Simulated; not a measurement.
# STM images of Pd(531)

Constant-current images of Pd(531), simulated with PBEsol, 14 × 14 k-points in the plane, at a sample bias of −1 V and +1 V. Heights count from the topmost atom.

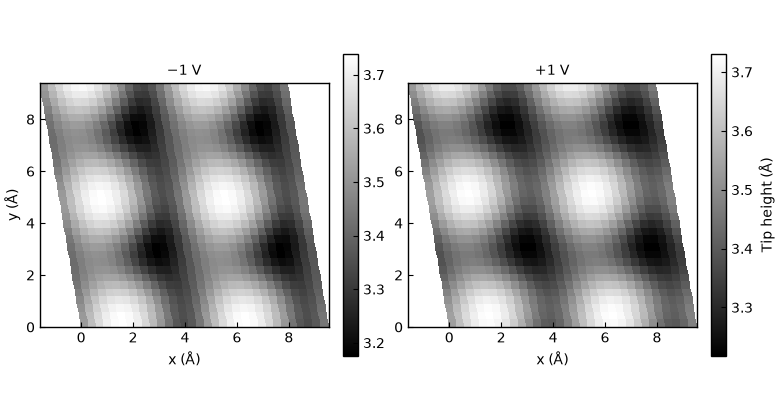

At −1 V, where electrons tunnel out of filled states of the sample, the tip stands highest over a Pd atom of the outermost layer, and its height varies by 0.56 Å. At +1 V, where electrons tunnel into empty states of the sample, the tip stands highest over a Pd atom of the outermost layer, and its height varies by 0.51 Å. Both polarities show the maximum at the same kind of site. The images rest on the density of states at the tip's centre (Tersoff–Hamann), without a real tip's shape or forces.

Cost of the run (SCF and DOS, PBEsol, Pd, 11 atoms, k-mesh 14×14×1, cutoff 420 eV): 5.1 min of wall time on 4 threads of Arm Neoverse V2, shared host.
